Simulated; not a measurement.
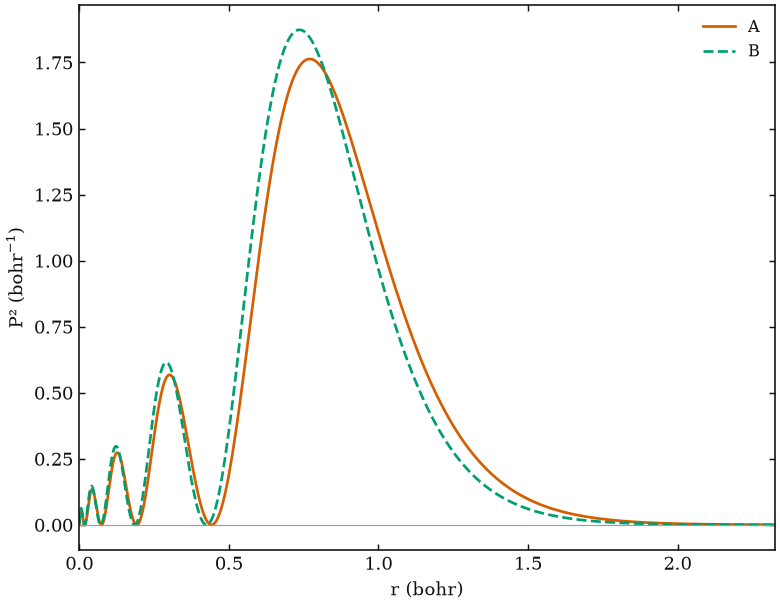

Two nuclei with the same 78 electrons, [Xe] 4f14 5d10, were computed: At⁷⁺; Bi⁵⁺. All numbers are computed, not measured: scalar-relativistic Kohn-Sham, PBE, spin-polarised, spherical densities, finite nucleus (the in-house radial solver).

The plot shows P² of the 5s up orbital in both runs (large components where relativistic).

**Assign A and B.**

A is Bi⁵⁺ (⟨r⟩ = 0.830 bohr, eigenvalue −212.3 eV); B is At⁷⁺ (⟨r⟩ = 0.787 bohr, eigenvalue −271.7 eV). The larger nuclear charge pulls the orbital in.

Time and hardware: of two timed runs behind this, the shorter needed 2.9 s of wall time and the longer 3 s, on one thread (processor not recorded).
